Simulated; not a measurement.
## Electronic structure of CHAlB (SMILES B=[C][Al]) (doublet) in real space

The calculation's input:

```
crystal:
  periodic: [false, false, false]
  atoms:
    - {symbol: C, position_ang: [-1.029117, 0.502328, 3.236341]}
    - {symbol: Al, position_ang: [-1.560697, 2.218578, 3.453843]}
    - {symbol: B, position_ang: [0.232398, 0.549954, 2.687611]}
    - {symbol: H, position_ang: [1.304044, 0.440319, 2.222643]}
basis:
  gaussian:
    orbitals: def2-TZVPD
output: {forces: true, orbitals: {seedname: orbitals}}
magnetization:
  spin_polarized: true
  initial_magnetization: 1
hamiltonian:
  xc: {name: PBE0}
```

Command:

```sh
dft run input.yaml --threads 2 --pin off --max-ram 4350MiB --events-out events.jsonl --progress --plain --runs-dir runs
```

Geometry: B3LYP-D4/def2-TZVP.

The calculation used isolated molecule in a Gaussian basis; Kohn-Sham density functional theory, functional PBE0.

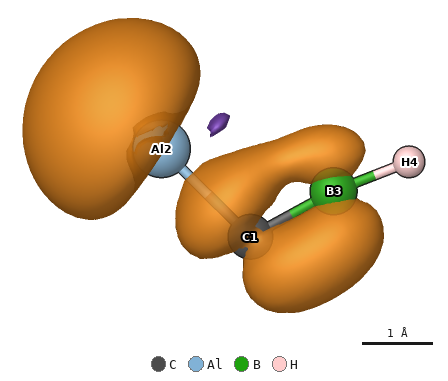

Figure 1. Isosurfaces of the spin density at +0.015 (orange) and −0.015 e/Å³ (purple), seen across its widest extent.

Q: Where is the unpaired spin?

A: The unpaired spin (1 electron) lies mostly on Al2 (about 0.7), C1 (about 0.2) and B3 (about 0.1), in electrons by Hirshfeld's partition.

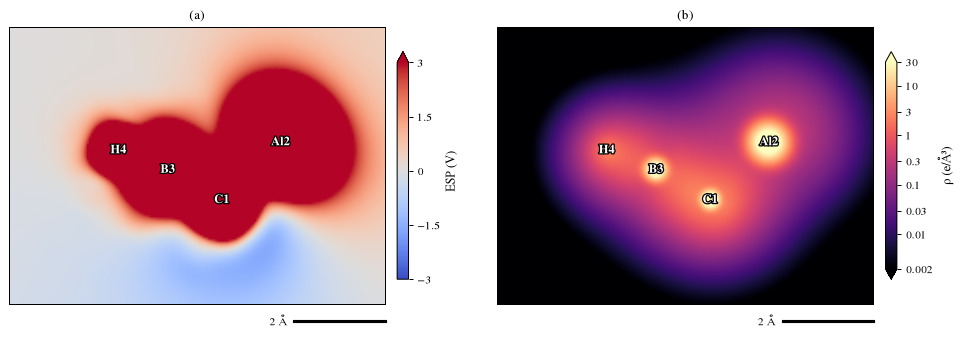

Figure 2. (a) electrostatic potential; (b) total electron density on the molecular plane.

Q: What does the map show?

A: The plane passes through C, Al, B and H nuclei.
C–B (1.38 Å): ρ is about 1.8 e/Å³ halfway.
C–Al (1.81 Å): the density is about 0.71 e/Å³ at the midpoint.
B–H (1.17 Å): the density is about 1.3 e/Å³ at the midpoint.
In this plane, outside the dense part of the molecule, the potential is most negative (−1.6 V) near C1.

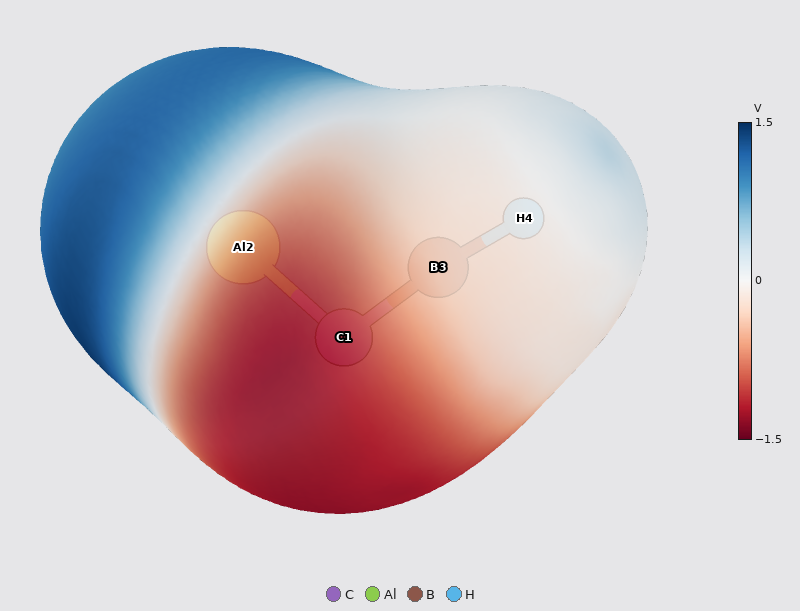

Figure 3. The electrostatic potential painted on the density surface at 0.001 e/bohr³, seen at a tilt; red is negative and blue positive.

Q: Which sites attract a positive test charge, and which a negative one?

A: A positive charge is drawn to the negative regions and a negative charge to the positive ones. The most negative region (about −1.3 V, or −30 kcal/mol for a unit charge) lies over C1, the most positive (about +1.4 V, or +32 kcal/mol for a unit charge) over Al2.

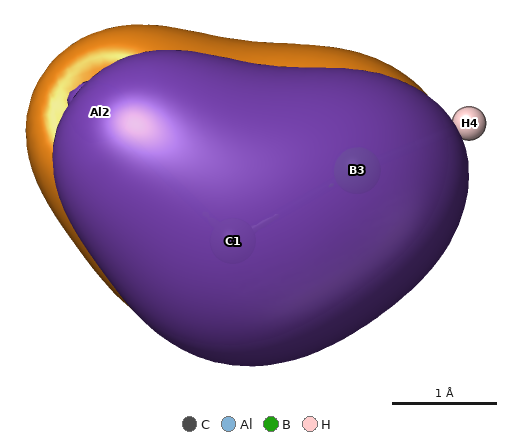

Figure 4. The HOMO (α) at ±0.08 Å⁻³ᐟ² (orange and purple are the two phases), seen across its widest extent.

Q: Where does this orbital lie, and at what energy?

A: Its weight (Hirshfeld) is mainly on C1 (about 50 %), B3 (about 30 %) and Al2 (about 20 %); it changes sign across the molecular plane (π type); π-bonding across C1–Al2 and C1–B3. Its energy is −6.85 eV.

Timing: the run behind this (4 atoms in its input) took 3 s on 2 threads of Arm Neoverse V2. The host was shared, and the program was a development build.
